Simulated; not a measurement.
**C2H2Cl2Sn (SMILES C#[C][SnH]([Cl])[Cl]): a chain of runs**

Aim: a series of 8 runs (wB97X-V/def2-SVP, U-wB97X-V/def2-SVP) of C2H2Cl2Sn and its partners. 

The results are computed with an electronic-structure code.

## 1. The system as given

C2H2Cl2Sn has 7 atoms, charge 0, and is taken as a singlet. SMILES: `C#[C][SnH]([Cl])[Cl]`. The shape is that of a PBE0-D4/def2-TZVP optimisation. The run starts from this shape.

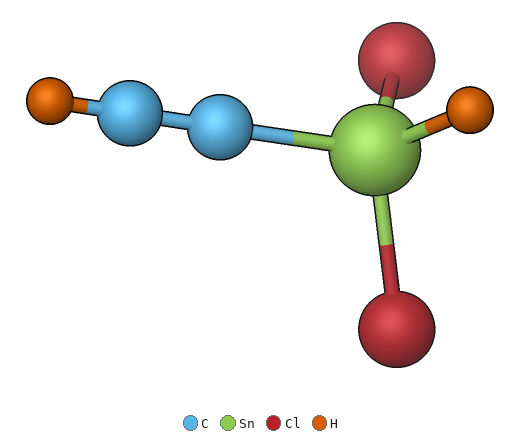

The structure, seen from a chosen angle (carbon blue, tin green, chlorine red, hydrogen orange).

## 2. A structure relaxation at wB97X-V/def2-SVP (core potential) (run 1)

molecule.yaml reads:

```yaml
crystal:
  periodic: [false, false, false]
  atoms:
    - symbol: C
      position_ang: [-1.668000, 1.349700, 0.386500]
    - symbol: C
      position_ang: [-0.744900, 0.592400, 0.224500]
    - symbol: Sn
      position_ang: [0.833800, -0.704500, -0.025300]
    - symbol: Cl
      position_ang: [0.163900, -2.365900, -1.482000]
    - symbol: Cl
      position_ang: [2.540200, 0.448400, -1.069500]
    - symbol: H
      position_ang: [-2.485300, 2.020900, 0.525300]
    - symbol: H
      position_ang: [1.421600, -1.409000, 1.394900]
basis:
  gaussian:
    orbitals: def2-SVP
hamiltonian:
  xc: {name: wB97X-V}
relax: {}
```

The run is started by

```console
dft run molecule.yaml --threads 1 --pin off --max-ram 3480MiB --events-out events.jsonl --progress --plain --runs-dir runs
```

Standard output:

```text
Warning: RAYON_NUM_THREADS=1 ignored (pool sized by the plan → 1); use --threads N
The last accepted step is kept in runs//last_step.txt (removed where the run ends without a failure and the disk answers)
[... 53 lines left out ...]
Total energy: -32969.09013264 eV, -1211.5917151226 hartree
[... 7 lines left out ...]
Dipole moment:    -0.274115     0.156535     0.512926 e Å
```

Wall time 71 s (1 thread of AMD EPYC 7R43 (Zen 3), shared host); peak memory 0.36 GiB.

Step by step:

```tsv
step	energy from the first frame kept (eV)	largest force (eV/Å)
1	0.0000	0.7957
2	-0.0137	0.1623
3	-0.0148	0.0134
4	-0.0148	0.0019
```

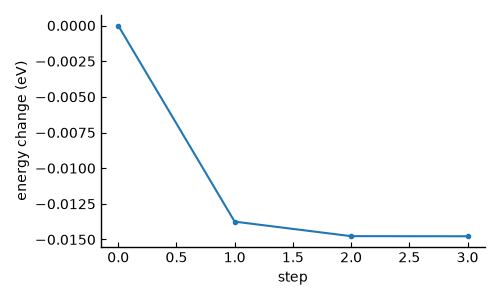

Energy along the run.

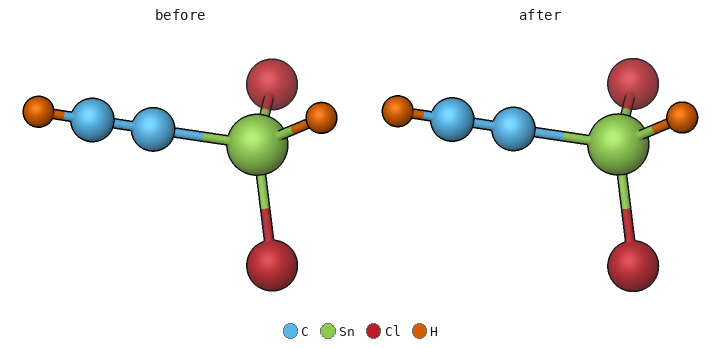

Before and after, at one scale.

After the run. Bond lengths: C1–C2 1.214 Å, C2–Sn3 2.071 Å, Sn3–Cl4 2.326 Å, Sn3–Cl5 2.326 Å, C1–H6 1.079 Å, Sn3–H7 1.691 Å. Angles: C1–C2–Sn3 179.3°, C2–Sn3–Cl4 107.9°, C2–Sn3–Cl5 107.9°, Cl4–Sn3–Cl5 106.6°, C2–C1–H6 179.7°, C2–Sn3–H7 115.1°, Cl4–Sn3–H7 109.5°, Cl5–Sn3–H7 109.5°.

## 3. The doublet cation: a geometry optimisation at U-wB97X-V/def2-SVP (core potential) (run 2)

run.yaml reads:

```yaml
crystal:
  periodic: [false, false, false]
  atoms:
    - symbol: C
      position_ang: [-1.668000, 1.349700, 0.386500]
    - symbol: C
      position_ang: [-0.744900, 0.592400, 0.224500]
    - symbol: Sn
      position_ang: [0.833800, -0.704500, -0.025300]
    - symbol: Cl
      position_ang: [0.163900, -2.365900, -1.482000]
    - symbol: Cl
      position_ang: [2.540200, 0.448400, -1.069500]
    - symbol: H
      position_ang: [-2.485300, 2.020900, 0.525300]
    - symbol: H
      position_ang: [1.421600, -1.409000, 1.394900]
basis:
  gaussian:
    orbitals: def2-SVP
magnetization:
  spin_polarized: true
  initial_magnetization: 1
total_charge: 1
relax: {}
hamiltonian:
  xc: {name: wB97X-V}
```

The run is started by

```console
dft run run.yaml --threads 1 --pin off --max-ram 3480MiB --events-out events.jsonl --progress --plain --runs-dir runs
```

Standard output:

```text
Warning: RAYON_NUM_THREADS=1 ignored (pool sized by the plan → 1); use --threads N
[... 1 set-up line as earlier in the session ...]
[... 151 lines left out ...]
Total energy: -32958.61986954 eV, -1211.2069400507 hartree
[... 7 lines left out ...]
Dipole moment:    -0.414249     0.584957     0.626368 e Å
```

Wall time 16 min (1 thread of AMD EPYC 7R43 (Zen 3), shared host); peak memory 0.7 GiB.

The path in brief:

```tsv
step	energy from the first frame kept (eV)	largest force (eV/Å)
1	0.0000	4.8312
2	-0.4854	1.2252
3	-0.5537	0.2328
4	-0.5629	0.0628
5	-0.5691	0.1303
6	-0.5731	0.2382
7	-0.5830	0.2787
8	-0.6089	0.6715
9	-0.6698	0.5769
10	-0.7439	0.7592
11	-0.7651	0.3182
12	-0.7725	0.2406
13	-0.7772	0.2287
14	-0.7798	0.1205
15	-0.7803	0.0546
16	-0.7804	0.0174
17	-0.7804	0.0016
```

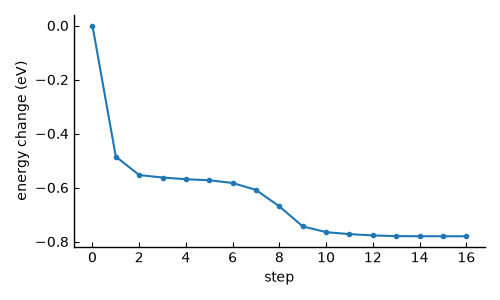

Energy along the run.

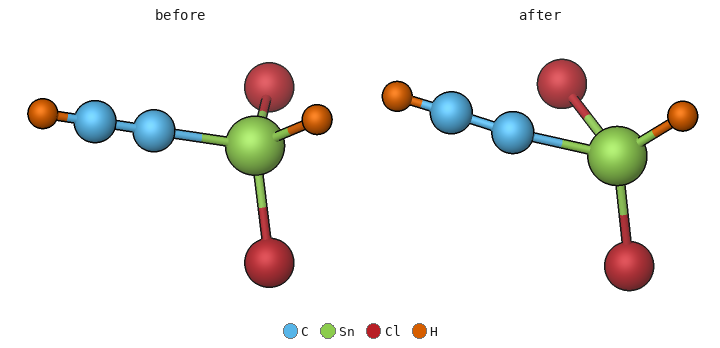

Before and after, at one scale.

After the run. Bond lengths: C1–C2 1.241 Å, C2–Sn3 2.107 Å, Sn3–Cl4 2.269 Å, Sn3–Cl5 2.433 Å, C1–H6 1.087 Å, Sn3–H7 1.676 Å. Angles: C1–C2–Sn3 167.8°, C2–Sn3–Cl4 111.8°, C2–Sn3–Cl5 67.4°, Cl4–Sn3–Cl5 109.2°, C2–C1–H6 178.1°, C2–Sn3–H7 120.6°, Cl4–Sn3–H7 121.2°, Cl5–Sn3–H7 113.7°.

Runs 3 to 5 aren't shown in full; the table further down has their settings and results.

## 4. CH: a geometry optimisation at U-wB97X-V/def2-SVP (run 6)

molecule.yaml reads:

```yaml
crystal:
  periodic: [false, false, false]
  atoms:
    - {symbol: C, position_ang: [-1.668000, 1.349700, 0.386500]}
    - {symbol: H, position_ang: [-2.485300, 2.020900, 0.525300]}
basis:
  gaussian: {orbitals: def2-SVP}
magnetization: {spin_polarized: true, initial_magnetization: 1}
hamiltonian: {xc: {name: wB97X-V}}
relax: {}
```

The run is started by

```console
dft run molecule.yaml --threads 1 --pin off --max-ram 3480MiB --events-out events.jsonl --progress --plain --runs-dir runs
```

Standard output:

```text
Warning: RAYON_NUM_THREADS=1 ignored (pool sized by the plan → 1); use --threads N
[... 1 set-up line as earlier in the session ...]
[... 53 lines left out ...]
Total energy: -1045.82819215 eV, -38.4334771737 hartree
[... 2 lines left out ...]
Dipole moment:    -0.249902     0.205229     0.042440 e Å
```

Wall time 2.8 s (1 thread of AMD EPYC 7R43 (Zen 3), shared host); peak memory 0.12 GiB.

Step by step:

```tsv
step	energy from the first frame kept (eV)	largest force (eV/Å)
1	0.0000	2.3352
2	-0.0670	0.6214
3	-0.0732	0.0653
4	-0.0733	0.0022
```

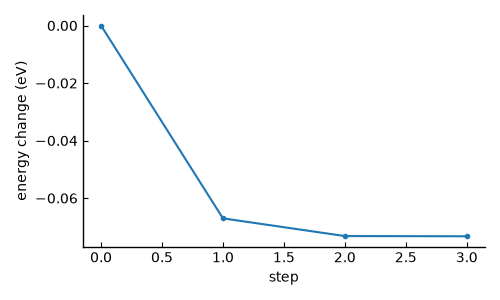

Energy along the run.

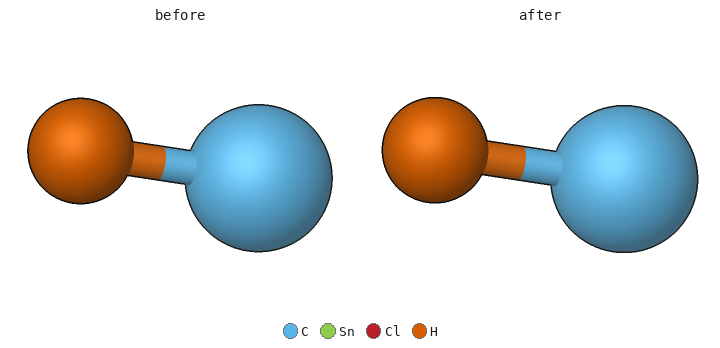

Before and after, at one scale.

After the run. Bond lengths: C1–H2 1.134 Å.

Run 7 isn't shown in full; the table further down has it.

## 5. C2H: a geometry optimisation at U-wB97X-V/def2-SVP (run 8)

molecule.yaml reads:

```yaml
crystal:
  periodic: [false, false, false]
  atoms:
    - {symbol: C, position_ang: [-1.668000, 1.349700, 0.386500]}
    - {symbol: C, position_ang: [-0.744900, 0.592400, 0.224500]}
    - {symbol: H, position_ang: [-2.485300, 2.020900, 0.525300]}
basis:
  gaussian:
    orbitals: def2-SVP
magnetization:
  spin_polarized: true
  initial_magnetization: 1
hamiltonian:
  xc: {name: wB97X-V}
relax: {}
```

The run is started by

```console
dft run molecule.yaml --threads 1 --pin off --max-ram 3480MiB --events-out events.jsonl --progress --plain --runs-dir runs
```

Standard output:

```text
Warning: RAYON_NUM_THREADS=1 ignored (pool sized by the plan → 1); use --threads N
[... 1 set-up line as earlier in the session ...]
Functional definition: wB97X-V
  name "wB97X-V"
  parameter omega = 0.3/bohr
  parameter cx = 0.167
  parameter cx1 = 0.603
  parameter cx2 = 1.194
  parameter css0 = 0.556
  parameter css1 = -0.257
  parameter cos0 = 1.219
  parameter cos1 = -1.850
  parameter b = 6.0
  parameter c = 0.01
  exchange = spin_sum(e_x_unif_sr(omega)*poly(b97_u_x, 1 - cx, cx1, cx2)) + cx*exact_x_sr(omega) + exact_x_lr(omega)
  correlation = spin_sum(e_c_pw_same_spin*poly(b97_u_same, css0, css1))
      + integral(e_c_pw_opposite_spin*poly(b97_u_opposite, cos0, cos1)) + vv10(b, c)
381 factors; integrals over basis functions are off by at most 3.9e-4 eV
113 factors; integrals over basis functions are off by at most 5.2e-7 eV
mean field evaluation 1: about -2080.8282 eV, gradient 1.6e1 eV
mean field evaluation 2: about -2081.4621 eV, gradient 1.2e1 eV
mean field evaluation 4: about -2082.1697 eV, gradient 9.4e-1 eV
mean field evaluation 8: about -2082.1963 eV, gradient 8.5e-2 eV
mean field evaluation 16: about -2082.1967 eV, gradient 1.6e-4 eV
mean field evaluation 32: about -2082.1967 eV, gradient 3.0e-5 eV
mean field -2082.19665959 eV, -76.5193158763 hartree, gradient 3.0e-5 eV, S^2 0.774980; 4 other end points of the search recorded, 0 dependent functions left out
the calculation of the forces begins
reference -2082.19665894 eV, -76.5193158523 hartree; 7, 6 occupied and 26, 27 virtual orbitals, 381 factors
relax step   1: F+E_penalty+E_count = -2082.19665959 eV  Δ(F+E_penalty+E_count) = +0.000e0 eV  max|allowed force component| = 5.414e-1 eV/Å  Δτ_max = 0.0000 Å  (92 SCF iters, accepted)
these checks for a lower state are left out or cut short: starts, cluster_reference, orbital_swaps, neighbouring_geometries, increment
381 factors; integrals over basis functions are off by at most 4.1e-4 eV
113 factors; integrals over basis functions are off by at most 5.3e-7 eV
mean field -2082.20156037 eV, -76.5194959767 hartree, gradient 2.1e-5 eV, S^2 0.776098; 0 other end points of the search recorded, 0 dependent functions left out
the calculation of the forces begins
reference -2082.20155972 eV, -76.5194959527 hartree; 7, 6 occupied and 26, 27 virtual orbitals, 381 factors
relax step   2: F+E_penalty+E_count = -2082.20156037 eV  Δ(F+E_penalty+E_count) = -4.901e-3 eV  max|allowed force component| = 9.338e-2 eV/Å  Δτ_max = 0.0085 Å  (37 SCF iters, accepted)
these checks for a lower state are left out or cut short: starts, cluster_reference, orbital_swaps, neighbouring_geometries, increment
381 factors; integrals over basis functions are off by at most 4.1e-4 eV
113 factors; integrals over basis functions are off by at most 5.3e-7 eV
mean field -2082.20166880 eV, -76.5194999613 hartree, gradient 3.5e-5 eV, S^2 0.776048; 0 other end points of the search recorded, 0 dependent functions left out
the calculation of the forces begins
reference -2082.20166814 eV, -76.5194999373 hartree; 7, 6 occupied and 26, 27 virtual orbitals, 381 factors
relax step   3: F+E_penalty+E_count = -2082.20166880 eV  Δ(F+E_penalty+E_count) = -1.084e-4 eV  max|allowed force component| = 6.064e-3 eV/Å  Δτ_max = 0.0014 Å  (38 SCF iters, accepted)
381 factors; integrals over basis functions are off by at most 4.1e-4 eV
113 factors; integrals over basis functions are off by at most 5.3e-7 eV
mean field evaluation 64: about -2082.2017 eV, gradient 3.7e-5 eV
mean field -2082.20166880 eV, -76.5194999613 hartree, gradient 3.5e-5 eV, S^2 0.776048; 3 other end points of the search recorded, 0 dependent functions left out
the calculation of the forces begins
reference -2082.20166814 eV, -76.5194999373 hartree; 7, 6 occupied and 26, 27 virtual orbitals, 381 factors
Total energy: -2082.20166814 eV, -76.5194999373 hartree
Atom 0 at    -1.666722     1.348699     0.385963 Å, force    -0.001662     0.002320    -0.006064 eV/Å
Atom 1 at    -0.738589     0.587198     0.223560 Å, force     0.001452    -0.001642     0.002740 eV/Å
Atom 2 at    -2.492889     2.027104     0.526778 Å, force     0.000210    -0.000678     0.003323 eV/Å
Dipole moment:    -0.123219     0.101126     0.021369 e Å
```

It took 8.1 s on 1 thread of AMD EPYC 7R43 (Zen 3), shared host; peak memory 0.14 GiB.

Step by step:

```tsv
step	energy from the first frame kept (eV)	largest force (eV/Å)
1	0.0000	0.7065
2	-0.0049	0.1223
3	-0.0050	0.0067
```

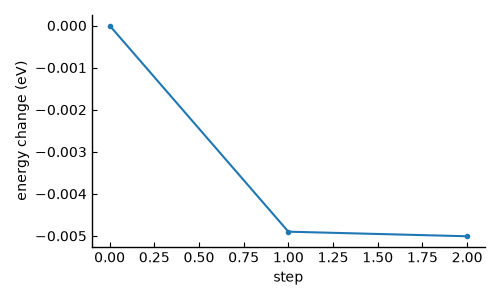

Energy along the run.

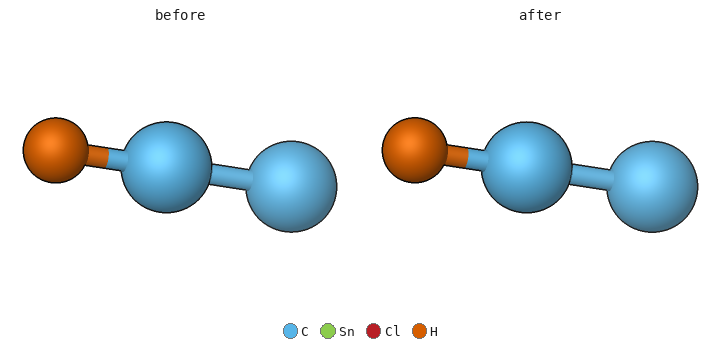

Before and after, at one scale.

After the run. Bond lengths: C1–C2 1.211 Å, C1–H3 1.078 Å. Angles: C2–C1–H3 179.8°.

## 6. Overview of the runs

```tsv
run	level	broken bond	fragment atoms	core potential	partner	energy (Eh)	dipole moment (D)	wall time
1	wB97X-V/def2-SVP (core potential)	–	–	def2-SVP	base	-1211.591715	2.89	71 s
2	U-wB97X-V/def2-SVP (core potential)	–	–	def2-SVP	cation	-1211.206940	–	16 min
3	U-wB97X-V/def2-SVP (core potential)	–	–	def2-SVP	anion	-1211.634481	–	4.4 min
4	U-wB97X-V/def2-SVP (core potential)	(7, 3)	(1, 2, 3, 4, 5, 6)	def2-SVP	fragment	-1210.969124	2.93	2.5 min
5	U-wB97X-V/def2-SVP (core potential)	(2, 1)	(2, 3, 4, 5, 7)	def2-SVP	fragment	-1172.772881	2.36	8.4 min
6	U-wB97X-V/def2-SVP	(2, 1)	(1, 6)	none	fragment	-38.433477	1.57	2.8 s
7	U-wB97X-V/def2-SVP (core potential)	(3, 2)	(3, 4, 5, 7)	def2-SVP	fragment	-1134.900272	2.85	35 s
8	U-wB97X-V/def2-SVP	(3, 2)	(1, 2, 6)	none	fragment	-76.519500	0.77	8.1 s
```

## 7. Outcome

```
                                                               quantity         value
                                           C2H: total energy at the end  -76.51950 Eh
                                                     C2H: dipole moment        0.77 D
                                                              C2H: ⟨S²⟩         0.776
 adiabatic electron affinity (to the doublet anion, no zero-point term)      1.164 eV
adiabatic ionisation energy (to the doublet cation, no zero-point term)     10.470 eV
```

In words: The adiabatic electron affinity (to the doublet anion, no zero-point term) is 1.16 eV (27 kcal/mol). The adiabatic ionisation energy (to the doublet cation, no zero-point term) is 10.47 eV (241 kcal/mol). Spin contamination of the reference: run 5 ⟨S²⟩ = 1.07. All runs together took 33 min, the longest 16 min.
